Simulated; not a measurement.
## Molecular dynamics of CH₅NO₂SSi

- system: CH₅NO₂SSi, SMILES N[Si]1(O)OCS1
- method: RKS PBE, rpa/def2-SVP

The geometry comes from this level: PBE0-D4/def2-TZVP.

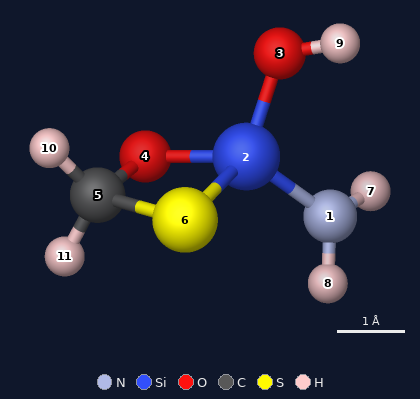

Figure 1. The structure as given in the input (ball-and-stick view, seen at a tilt; atoms are numbered from 1 in the order of the input).

The input:
```yaml
crystal:
  periodic: [false, false, false]
  atoms:
    - {symbol: N, position_ang: [-0.748544, -1.583620, 0.679918]}
    - {symbol: Si, position_ang: [0.149131, -0.176966, 0.404942]}
    - {symbol: O, position_ang: [1.376661, -0.169759, 1.478072]}
    - {symbol: O, position_ang: [0.788761, 0.160143, -1.086506]}
    - {symbol: C, position_ang: [0.076037, 1.351147, -1.371999]}
    - {symbol: S, position_ang: [-1.048454, 1.541317, 0.084620]}
    - {symbol: H, position_ang: [-0.317181, -2.446555, 0.967614]}
    - {symbol: H, position_ang: [-1.632242, -1.728675, 0.221183]}
    - {symbol: H, position_ang: [1.176675, -0.454618, 2.370903]}
    - {symbol: H, position_ang: [0.753052, 2.203966, -1.440698]}
    - {symbol: H, position_ang: [-0.508295, 1.246620, -2.287449]}
basis:
  gaussian: {orbitals: def2-SVP}
hamiltonian: {xc: {name: PBE}}
correlation: {method: rpa}
md: {timestep: 2 fs, n_steps: 30, ensemble: nve, temperature: 1000, initial_velocities: maxwell_boltzmann, seed: 485}
```

Hardware: 4 threads of Intel Xeon, 15 GiB of memory available, shared host.

Run as:
```bash
dft run in.yaml --threads 4 --pin off --events-out ev --progress --plain --max-ram 10444MiB
```

What the program printed:
```
Error: forces are implemented only for Hartree–Fock and Kohn–Sham states of molecules, for MP2, coupled cluster and FCI on these and for active spaces without a correction or with SC-NEVPT2: ask for no forces
```

Outcome:

- outcome: refused by the program

The program refused the input: “forces are implemented only for Hartree–Fock and Kohn–Sham states of molecules, for MP2, coupled cluster and FCI on these and for active spaces without a correction or with SC-NEVPT2: ask for no forces”

Time and hardware: the run behind this (11 atoms in its input) lasted 0.05 s of wall time on 4 threads of Intel Xeon 6975P-C. The machine was shared, so the time is rough. The program was a development build.
